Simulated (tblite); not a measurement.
## Run report: C3H13N3OSi, geometry relaxation (part 1 of 2)

- system: C3H13N3OSi
- method: GFN2-xTB geometry optimisation, gas phase (tblite 0.8.0)

It belongs to a series of runs on one base structure; here: H on Si replaced by OH.

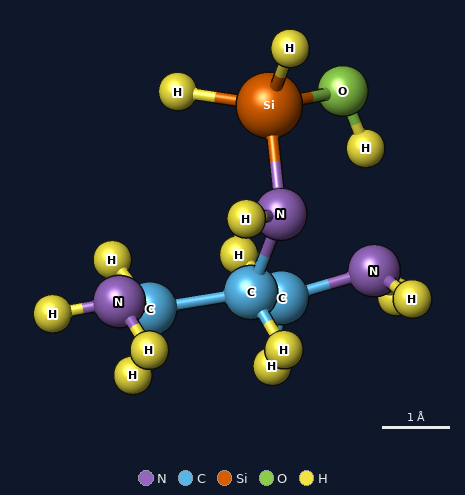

The structure as given in the input (ball-and-stick view, seen at a tilt).

## The input
```
{"job": {"kind": "relax", "xc": "GFN2-xTB", "basis": "xTB"}, "charge": 0, "multiplicity": 1}
N     -1.260500     1.783700     1.108000
C     -1.121900     0.329200     1.054700
C     -0.556100    -0.198300    -0.292000
C     -0.245000    -1.705700    -0.227100
N      0.323200    -2.209900    -1.474400
N      0.542900     0.576000    -0.901100
Si     1.994100     1.042800    -0.139700
O      1.545800     2.248400     0.896800
H     -1.932600     2.033500     1.838500
H     -1.672000     2.101000     0.226400
H     -2.098000    -0.138600     1.243000
H     -0.462800     0.020000     1.888700
H     -1.395200    -0.087200    -1.005500
H      0.478900    -1.910000     0.582000
H     -1.160300    -2.266200     0.011600
H      0.498900    -3.207900    -1.384800
H     -0.366100    -2.101400    -2.221600
H      0.856500    -0.005400    -1.685200
H      2.522200    -0.113800     0.619500
H      2.933900     1.541000    -1.156100
H      0.565300     2.285700     1.017700
```

The first line tells a small driver script what to run in tblite; the rest is the geometry in Å.

Run as:
```bash
OMP_NUM_THREADS=1 python <driver script> task.json out
```

## What the program printed
```
step      E/eV     max force
  0    -752.44817    1.835
  1    -752.53279    0.586
  2    -752.55886    0.456
  3    -752.62302    0.841
  4    -752.66503    0.717
  5    -752.69134    0.404
  6    -752.70451    0.309
  7    -752.71695    0.387
  8    -752.72765    0.358
  9    -752.73557    0.229
 10    -752.74142    0.193
 11    -752.74663    0.250
 12    -752.75190    0.312
 13    -752.75690    0.262
 14    -752.76103    0.162
 15    -752.76415    0.196
 16    -752.76657    0.170
 17    -752.76855    0.112
 18    -752.77036    0.097
 19    -752.77213    0.122
 20    -752.77376    0.121
 21    -752.77522    0.090
 22    -752.77676    0.108
 23    -752.77845    0.114
 24    -752.77991    0.102
 25    -752.78086    0.074
 26    -752.78154    0.070
 27    -752.78225    0.079
 28    -752.78314    0.095
 29    -752.78412    0.089
 30    -752.78501    0.068
 31    -752.78582    0.065
 32    -752.78663    0.068
 33    -752.78743    0.066
 34    -752.78818    0.079
 35    -752.78884    0.062
 36    -752.78941    0.052
 37    -752.78989    0.050
 38    -752.79032    0.052
 39    -752.79071    0.051
 40    -752.79111    0.058
 41    -752.79154    0.053
 42    -752.79201    0.048
 43    -752.79249    0.054
 44    -752.79296    0.053
 45    -752.79338    0.056
 46    -752.79369    0.036
 47    -752.79393    0.036
 48    -752.79416    0.038
 49    -752.79439    0.046
 50    -752.79458    0.030
 51    -752.79472    0.028
 52    -752.79485    0.024
 53    -752.79502    0.044
 54    -752.79521    0.042
 55    -752.79536    0.023
 56    -752.79546    0.023
 57    -752.79557    0.032
 58    -752.79573    0.050
 59    -752.79593    0.051
 60    -752.79613    0.035
 61    -752.79631    0.032
 62    -752.79648    0.035
 63    -752.79669    0.034
 64    -752.79691    0.035
 65    -752.79711    0.032
 66    -752.79727    0.027
 67    -752.79739    0.024
 68    -752.79747    0.019
 69    -752.79752    0.016
 70    -752.79755    0.013
 71    -752.79760    0.017
 72    -752.79764    0.014
 73    -752.79768    0.016
 74    -752.79770    0.013
 75    -752.79772    0.009
```

## Trajectory as extended XYZ (Å, eV, eV/Å), 23 of the 76 frames kept, from step=0 to step=75
```
21
Properties=species:S:1:pos:R:3:forces:R:3 step=0 energy=-752.44817
N    -1.2605    1.7837    1.1080   -0.2320   0.1270  -0.3670
C    -1.1219    0.3292    1.0547    0.6360  -0.2720   0.2830
C    -0.5561   -0.1983   -0.2920   -0.2820   0.5510  -0.4700
C    -0.2450   -1.7057   -0.2271    0.2270  -0.2980   0.4550
N     0.3232   -2.2099   -1.4744   -0.1640   0.1690  -0.1750
N     0.5429    0.5760   -0.9011   -0.8200  -1.3440  -0.5790
Si    1.9941    1.0428   -0.1397    0.4560   0.8630   1.5540
O     1.5458    2.2484    0.8968   -0.2930  -0.6220  -0.4630
H    -1.9326    2.0335    1.8385    0.3590  -0.0620  -0.1290
H    -1.6720    2.1010    0.2264    0.2030  -0.0170   0.1810
H    -2.0980   -0.1386    1.2430    0.0330  -0.3170  -0.2250
H    -0.4628    0.0200    1.8887   -0.0680   0.1850  -0.3060
H    -1.3952   -0.0872   -1.0055    0.0230  -0.0230  -0.1010
H     0.4789   -1.9100    0.5820   -0.1150   0.1780  -0.2980
H    -1.1603   -2.2662    0.0116   -0.2210   0.1760   0.2560
H     0.4989   -3.2079   -1.3848    0.0620   0.1530   0.0180
H    -0.3661   -2.1014   -2.2216    0.1760   0.0230   0.1170
H     0.8565   -0.0054   -1.6852   -0.5610   0.2790   0.0230
H     2.5222   -0.1138    0.6195    0.2280   0.2670   0.0140
H     2.9339    1.5410   -1.1561   -0.2460  -0.0680   0.1770
H     0.5653    2.2857    1.0177    0.6010   0.0520   0.0350
21
Properties=species:S:1:pos:R:3:forces:R:3 step=3 energy=-752.62302
N    -1.2568    1.7771    1.0916    0.1570  -0.0160  -0.1280
C    -1.1009    0.3222    1.0479   -0.1530  -0.0390  -0.1560
C    -0.5744   -0.1929   -0.3113    0.1110  -0.2330   0.0670
C    -0.2543   -1.7135   -0.2155   -0.1570   0.1420  -0.0680
N     0.3166   -2.1986   -1.4687   -0.1430   0.0500   0.0470
N     0.5399    0.5245   -0.8949    0.1690  -0.0620  -0.1090
Si    1.9874    1.0532   -0.0809   -0.0890  -0.5680  -0.6140
O     1.5361    2.2358    0.8916    0.2500   0.4570   0.4260
H    -1.9032    2.0307    1.8327    0.1310  -0.0010   0.0410
H    -1.6624    2.1038    0.2217    0.0320   0.0000  -0.0960
H    -2.0785   -0.1674    1.2197    0.1710  -0.1350  -0.0740
H    -0.4495    0.0320    1.8756    0.1830   0.0220  -0.1100
H    -1.4101   -0.0895   -1.0229   -0.0630   0.0050  -0.0840
H     0.4830   -1.8948    0.5688    0.0080   0.1110   0.0030
H    -1.1795   -2.2504    0.0400   -0.0960  -0.0060   0.1780
H     0.5068   -3.1914   -1.3851    0.1020   0.0160   0.0100
H    -0.3609   -2.0957   -2.2196   -0.0060   0.0630  -0.0040
H     0.8114   -0.0061   -1.7166   -0.2060   0.1130  -0.0060
H     2.5502   -0.0892    0.6293    0.2950  -0.0050   0.2920
H     2.9045    1.5344   -1.1308   -0.2280  -0.0270   0.2080
H     0.5857    2.2931    1.0268   -0.4690   0.1150   0.1770
21
Properties=species:S:1:pos:R:3:forces:R:3 step=7 energy=-752.71695
N    -1.2354    1.7657    1.0604   -0.0180  -0.0230  -0.0250
C    -1.0901    0.3134    1.0218    0.0580   0.0120   0.0010
C    -0.5859   -0.2101   -0.3281   -0.0710   0.0780  -0.0520
C    -0.2833   -1.7131   -0.2093    0.0190  -0.0800   0.0090
N     0.2901   -2.1890   -1.4557   -0.0370  -0.0830  -0.0220
N     0.5427    0.4800   -0.8978   -0.1200   0.2090   0.0050
Si    1.9565    1.0186   -0.0627    0.0340   0.0840   0.2670
O     1.5358    2.2447    0.9197   -0.1740  -0.3280  -0.1080
H    -1.8481    2.0278    1.8278    0.1070   0.0220  -0.0460
H    -1.6496    2.1060    0.2000   -0.0160  -0.0280  -0.0510
H    -2.0423   -0.2141    1.1930   -0.0430   0.0540   0.1260
H    -0.4104    0.0451    1.8377    0.0780  -0.0500  -0.1390
H    -1.4232   -0.0925   -1.0452    0.0500  -0.0200   0.0200
H     0.4814   -1.8621    0.5571   -0.0730   0.0230   0.0650
H    -1.2066   -2.2381    0.0924    0.0500  -0.0790   0.0060
H     0.5297   -3.1703   -1.3838    0.0130  -0.0100  -0.0080
H    -0.3637   -2.0809   -2.2226   -0.1070  -0.0230  -0.0250
H     0.7488    0.0032   -1.7618    0.1290   0.0360  -0.0910
H     2.6212   -0.0630    0.6865   -0.0060   0.1190   0.1220
H     2.8504    1.5293   -1.0897    0.0140   0.0560  -0.1110
H     0.5732    2.3165    1.0597    0.1130   0.0320   0.0590
21
Properties=species:S:1:pos:R:3:forces:R:3 step=10 energy=-752.74142
N    -1.2285    1.7621    1.0448    0.0160  -0.0040  -0.0230
C    -1.0867    0.3115    1.0133    0.0290  -0.0040  -0.0120
C    -0.5896   -0.2108   -0.3360   -0.0270   0.0100  -0.0720
C    -0.2894   -1.7174   -0.2092    0.0210   0.0350  -0.0150
N     0.2732   -2.1969   -1.4572    0.0550   0.0270  -0.0140
N     0.5299    0.4983   -0.9092    0.1140  -0.0750   0.0870
Si    1.9519    1.0061   -0.0521    0.0370  -0.0080  -0.0280
O     1.5206    2.2168    0.9277    0.0200  -0.0240   0.1220
H    -1.8204    2.0315    1.8230    0.0300   0.0550  -0.0160
H    -1.6490    2.1009    0.1867   -0.0280  -0.0350  -0.0120
H    -2.0377   -0.2163    1.2074    0.0400   0.0830   0.0710
H    -0.3859    0.0398    1.8061    0.0730  -0.0190   0.0020
H    -1.4195   -0.0955   -1.0486   -0.1490  -0.0170  -0.1220
H     0.4691   -1.8500    0.5648    0.0320  -0.0400   0.0110
H    -1.2053   -2.2494    0.1062    0.0190   0.0040  -0.0340
H     0.5388   -3.1707   -1.3846   -0.0580  -0.0200  -0.0500
H    -0.3801   -2.0812   -2.2252   -0.0540  -0.1130   0.0670
H     0.7527    0.0197   -1.7731    0.0320   0.0880   0.0370
H     2.6429   -0.0454    0.7276   -0.1050   0.1420  -0.0190
H     2.8360    1.5356   -1.0927   -0.0600  -0.0340   0.0280
H     0.5680    2.3283    1.0799   -0.0370  -0.0490  -0.0090
21
Properties=species:S:1:pos:R:3:forces:R:3 step=14 energy=-752.76103
N    -1.2168    1.7609    1.0255    0.0360   0.0490  -0.0160
C    -1.0750    0.3106    1.0028    0.0040   0.0330   0.0110
C    -0.6014   -0.2123   -0.3560    0.0090  -0.0560   0.0660
C    -0.2908   -1.7168   -0.2127    0.0020  -0.0420  -0.0260
N     0.2693   -2.1998   -1.4621   -0.0240  -0.0340  -0.0280
N     0.5338    0.4931   -0.9010   -0.0850  -0.0150  -0.0250
Si    1.9477    1.0038   -0.0414   -0.0940   0.1120   0.0700
O     1.5113    2.1882    0.9667    0.0130   0.0760   0.1220
H    -1.7865    2.0472    1.8140    0.0180   0.0160  -0.0170
H    -1.6551    2.0877    0.1719   -0.0260  -0.0160   0.0000
H    -2.0231   -0.2030    1.2349    0.0240  -0.0140   0.0090
H    -0.3483    0.0341    1.7741   -0.0020   0.0590  -0.0410
H    -1.4399   -0.1019   -1.0743    0.1340  -0.0040   0.0710
H     0.4649   -1.8455    0.5682    0.0200   0.0240  -0.0910
H    -1.2002   -2.2557    0.1095   -0.0120   0.0170  -0.0570
H     0.5341   -3.1746   -1.3949   -0.0070  -0.0230   0.0340
H    -0.4078   -2.1075   -2.2123   -0.0380  -0.0400   0.0040
H     0.7623    0.0524   -1.7803    0.0020  -0.0120  -0.0320
H     2.6441   -0.0038    0.7645    0.0170  -0.0760   0.0250
H     2.8110    1.5347   -1.0913    0.0170   0.0130  -0.0360
H     0.5575    2.3253    1.0938   -0.0110  -0.0660  -0.0420
21
Properties=species:S:1:pos:R:3:forces:R:3 step=17 energy=-752.76855
N    -1.2088    1.7661    1.0168   -0.0220  -0.0210  -0.0270
C    -1.0703    0.3141    1.0005    0.0220  -0.0020   0.0090
C    -0.6027   -0.2185   -0.3561    0.0560   0.0480  -0.0030
C    -0.2903   -1.7204   -0.2179   -0.0010  -0.0160  -0.0050
N     0.2662   -2.2052   -1.4680   -0.0470  -0.0450  -0.0230
N     0.5302    0.4905   -0.8988    0.0620   0.0920   0.0180
Si    1.9376    1.0154   -0.0322    0.0570   0.0040   0.0850
O     1.5106    2.1884    0.9976   -0.0510  -0.0380  -0.0360
H    -1.7730    2.0560    1.8085    0.0370   0.0100  -0.0190
H    -1.6617    2.0809    0.1666   -0.0200   0.0210  -0.0190
H    -2.0148   -0.1973    1.2473    0.0050  -0.0130  -0.0040
H    -0.3343    0.0397    1.7605    0.0250   0.0550   0.0370
H    -1.4338   -0.1052   -1.0765    0.0160  -0.0100   0.0230
H     0.4681   -1.8433    0.5583    0.0470  -0.0190  -0.0280
H    -1.1997   -2.2566    0.1017   -0.0340  -0.0260  -0.0050
H     0.5301   -3.1802   -1.3948    0.0130  -0.0190   0.0320
H    -0.4237   -2.1246   -2.2069   -0.0380  -0.0240  -0.0560
H     0.7669    0.0636   -1.7835   -0.0350  -0.0240   0.0170
H     2.6417    0.0037    0.7770   -0.0430   0.0100  -0.0580
H     2.8028    1.5351   -1.0936   -0.0460   0.0090   0.0470
H     0.5502    2.3149    1.0929   -0.0030   0.0070   0.0150
21
Properties=species:S:1:pos:R:3:forces:R:3 step=20 energy=-752.77376
N    -1.2056    1.7678    1.0048   -0.0220  -0.0030  -0.0260
C    -1.0635    0.3165    0.9998    0.0170  -0.0070  -0.0030
C    -0.5953   -0.2176   -0.3555    0.0070  -0.0020  -0.0050
C    -0.2901   -1.7246   -0.2230    0.0090   0.0470  -0.0120
N     0.2552   -2.2158   -1.4761   -0.0280   0.0080  -0.0080
N     0.5343    0.4998   -0.8959    0.0140  -0.0460   0.0180
Si    1.9368    1.0234   -0.0166    0.0080  -0.0590  -0.1050
O     1.5031    2.1852    1.0181   -0.0110   0.0060  -0.0030
H    -1.7568    2.0645    1.8021    0.0120   0.0160   0.0090
H    -1.6698    2.0786    0.1593   -0.0150   0.0030  -0.0220
H    -2.0063   -0.1959    1.2555    0.0440  -0.0090  -0.0160
H    -0.3197    0.0530    1.7555    0.0080   0.0340   0.0610
H    -1.4254   -0.1083   -1.0743   -0.0350   0.0300  -0.0240
H     0.4767   -1.8449    0.5455    0.0040  -0.0660  -0.0140
H    -1.2033   -2.2600    0.0957    0.0450   0.0410   0.0330
H     0.5291   -3.1873   -1.3902   -0.0170   0.0000  -0.0210
H    -0.4412   -2.1421   -2.2110   -0.0020  -0.0590  -0.0130
H     0.7653    0.0699   -1.7821    0.0160   0.0310   0.0620
H     2.6361    0.0081    0.7805    0.0130  -0.0500   0.0080
H     2.7900    1.5378   -1.0879    0.0010   0.0440   0.0470
H     0.5416    2.3089    1.0953   -0.0680   0.0420   0.0330
21
Properties=species:S:1:pos:R:3:forces:R:3 step=24 energy=-752.77991
N    -1.2072    1.7701    0.9859    0.0060   0.0220   0.0170
C    -1.0505    0.3203    1.0001   -0.0120   0.0260   0.0110
C    -0.5884   -0.2170   -0.3552   -0.0260  -0.0140   0.0090
C    -0.2873   -1.7238   -0.2316    0.0020  -0.0510   0.0000
N     0.2380   -2.2272   -1.4890    0.0260   0.0080  -0.0230
N     0.5396    0.5014   -0.8871   -0.0190  -0.0050  -0.0310
Si    1.9355    1.0246   -0.0071   -0.0160   0.0300   0.0890
O     1.4869    2.1774    1.0359   -0.0200  -0.0270  -0.0270
H    -1.7342    2.0782    1.7949   -0.0190   0.0070  -0.0140
H    -1.6842    2.0754    0.1455   -0.0210  -0.0370   0.0090
H    -1.9861   -0.1986    1.2617   -0.0070  -0.0230   0.0240
H    -0.3027    0.0786    1.7622   -0.0260   0.0090  -0.0370
H    -1.4210   -0.1035   -1.0748    0.0160   0.0250   0.0350
H     0.4883   -1.8622    0.5255   -0.0010   0.0080  -0.0080
H    -1.1980   -2.2527    0.0989   -0.0160   0.0130   0.0490
H     0.5232   -3.1945   -1.3899   -0.0100   0.0090  -0.0250
H    -0.4647   -2.1775   -2.2194   -0.0350  -0.0140   0.0190
H     0.7696    0.0806   -1.7739    0.0550  -0.0270  -0.0820
H     2.6325    0.0010    0.7845    0.0150  -0.0140  -0.0030
H     2.7791    1.5555   -1.0723    0.0590   0.0610   0.0040
H     0.5227    2.3108    1.1045    0.0490  -0.0070  -0.0160
21
Properties=species:S:1:pos:R:3:forces:R:3 step=27 energy=-752.78225
N    -1.2077    1.7733    0.9807   -0.0190  -0.0200  -0.0030
C    -1.0480    0.3239    1.0009   -0.0030  -0.0230  -0.0160
C    -0.5868   -0.2184   -0.3542    0.0430   0.0200  -0.0220
C    -0.2861   -1.7271   -0.2349   -0.0150   0.0240   0.0130
N     0.2334   -2.2302   -1.4961   -0.0450  -0.0080   0.0170
N     0.5411    0.5008   -0.8888    0.0630  -0.0060  -0.0250
Si    1.9344    1.0258   -0.0009    0.0340  -0.0190  -0.0600
O     1.4807    2.1737    1.0412    0.0370   0.0150   0.0270
H    -1.7299    2.0845    1.7913   -0.0290   0.0070  -0.0050
H    -1.6925    2.0695    0.1417   -0.0220  -0.0150   0.0060
H    -1.9796   -0.2011    1.2675   -0.0090   0.0110   0.0120
H    -0.2994    0.0885    1.7617    0.0170  -0.0090  -0.0030
H    -1.4187   -0.0984   -1.0711   -0.0200  -0.0050   0.0030
H     0.4925   -1.8685    0.5177    0.0170   0.0210   0.0020
H    -1.1968   -2.2490    0.1057   -0.0150  -0.0250   0.0090
H     0.5198   -3.1967   -1.3937    0.0160  -0.0040  -0.0210
H    -0.4776   -2.1926   -2.2195   -0.0310   0.0160   0.0180
H     0.7788    0.0824   -1.7771   -0.0040  -0.0140   0.0070
H     2.6326   -0.0043    0.7856   -0.0050   0.0250  -0.0190
H     2.7826    1.5697   -1.0640   -0.0010   0.0110   0.0780
H     0.5184    2.3112    1.1060   -0.0100  -0.0020  -0.0180
21
Properties=species:S:1:pos:R:3:forces:R:3 step=31 energy=-752.78582
N    -1.2142    1.7735    0.9701   -0.0160   0.0030  -0.0120
C    -1.0413    0.3254    0.9990    0.0270   0.0130   0.0120
C    -0.5779   -0.2165   -0.3579   -0.0340  -0.0130   0.0210
C    -0.2880   -1.7286   -0.2365    0.0100   0.0020   0.0030
N     0.2123   -2.2380   -1.5031   -0.0290  -0.0030   0.0030
N     0.5558    0.4953   -0.8953   -0.0450  -0.0090   0.0390
Si    1.9380    1.0272    0.0044   -0.0170   0.0210   0.0260
O     1.4765    2.1668    1.0550   -0.0110  -0.0220  -0.0070
H    -1.7282    2.0955    1.7824   -0.0140  -0.0420  -0.0050
H    -1.7136    2.0554    0.1352   -0.0220   0.0040  -0.0160
H    -1.9681   -0.2040    1.2778    0.0290   0.0060  -0.0400
H    -0.2876    0.1030    1.7582    0.0240  -0.0200   0.0020
H    -1.4175   -0.0911   -1.0659    0.0420  -0.0120  -0.0380
H     0.5031   -1.8717    0.5037   -0.0110   0.0270   0.0050
H    -1.1972   -2.2464    0.1209    0.0360   0.0180  -0.0180
H     0.5182   -3.1993   -1.4056   -0.0080   0.0170   0.0100
H    -0.5106   -2.2134   -2.2146   -0.0430   0.0210   0.0120
H     0.7925    0.0798   -1.7852   -0.0110  -0.0250   0.0320
H     2.6344   -0.0061    0.7841    0.0160  -0.0030   0.0080
H     2.7909    1.5995   -1.0309    0.0540   0.0230  -0.0270
H     0.5137    2.3110    1.1035    0.0240  -0.0070  -0.0100
21
Properties=species:S:1:pos:R:3:forces:R:3 step=34 energy=-752.78818
N    -1.2214    1.7734    0.9611    0.0250   0.0230   0.0000
C    -1.0333    0.3274    0.9984   -0.0170   0.0150  -0.0110
C    -0.5752   -0.2167   -0.3580    0.0080   0.0030  -0.0010
C    -0.2881   -1.7276   -0.2366    0.0090  -0.0250  -0.0070
N     0.1925   -2.2428   -1.5069    0.0470   0.0440  -0.0450
N     0.5613    0.4908   -0.8940    0.0080   0.0370   0.0120
Si    1.9401    1.0294    0.0066    0.0330   0.0090   0.0260
O     1.4742    2.1599    1.0647   -0.0150  -0.0150  -0.0090
H    -1.7311    2.0952    1.7761   -0.0150  -0.0390  -0.0020
H    -1.7314    2.0462    0.1288   -0.0050  -0.0160   0.0050
H    -1.9566   -0.2044    1.2784   -0.0030  -0.0340  -0.0020
H    -0.2752    0.1083    1.7560   -0.0120   0.0210  -0.0290
H    -1.4111   -0.0890   -1.0696    0.0200  -0.0070  -0.0180
H     0.5088   -1.8684    0.4964    0.0160   0.0090   0.0110
H    -1.1923   -2.2433    0.1282   -0.0310  -0.0040   0.0350
H     0.5161   -3.1983   -1.4122   -0.0420   0.0180   0.0090
H    -0.5403   -2.2224   -2.2081   -0.0340  -0.0090   0.0220
H     0.7987    0.0738   -1.7828   -0.0060  -0.0260   0.0230
H     2.6381   -0.0063    0.7842    0.0110   0.0080  -0.0030
H     2.8044    1.6216   -1.0110    0.0040  -0.0170  -0.0220
H     0.5128    2.3100    1.1000   -0.0020   0.0060   0.0050
21
Properties=species:S:1:pos:R:3:forces:R:3 step=38 energy=-752.79032
N    -1.2251    1.7751    0.9550   -0.0320  -0.0300   0.0060
C    -1.0306    0.3298    0.9950   -0.0080  -0.0170  -0.0080
C    -0.5706   -0.2153   -0.3585    0.0090   0.0130  -0.0060
C    -0.2864   -1.7274   -0.2365    0.0040   0.0380   0.0100
N     0.1822   -2.2381   -1.5147   -0.0390  -0.0070   0.0340
N     0.5679    0.4925   -0.8913    0.0150  -0.0140  -0.0100
Si    1.9479    1.0323    0.0091   -0.0090  -0.0040  -0.0020
O     1.4716    2.1535    1.0712    0.0020   0.0150   0.0130
H    -1.7391    2.0866    1.7712   -0.0090   0.0010   0.0070
H    -1.7464    2.0365    0.1257    0.0060   0.0090   0.0020
H    -1.9488   -0.2100    1.2778   -0.0070  -0.0030   0.0020
H    -0.2687    0.1159    1.7493   -0.0060   0.0180  -0.0030
H    -1.4015   -0.0890   -1.0762    0.0080   0.0040   0.0000
H     0.5159   -1.8642    0.4923    0.0070  -0.0160  -0.0200
H    -1.1906   -2.2409    0.1387    0.0390   0.0180  -0.0110
H     0.5060   -3.1934   -1.4172   -0.0120   0.0030  -0.0160
H    -0.5694   -2.2294   -2.1972    0.0020   0.0020   0.0090
H     0.8040    0.0632   -1.7746    0.0320   0.0010  -0.0030
H     2.6442   -0.0058    0.7833    0.0250   0.0000   0.0070
H     2.8172    1.6346   -0.9999   -0.0210  -0.0330  -0.0160
H     0.5114    2.3104    1.0972   -0.0070   0.0020   0.0030
```

The GFN2-xTB geometry optimisation behind this (21 atoms in its input) needed 0.61 s on one thread of Arm Neoverse V1, with a peak memory of 0.18 GiB. The host was shared with other jobs, which can slow a run.
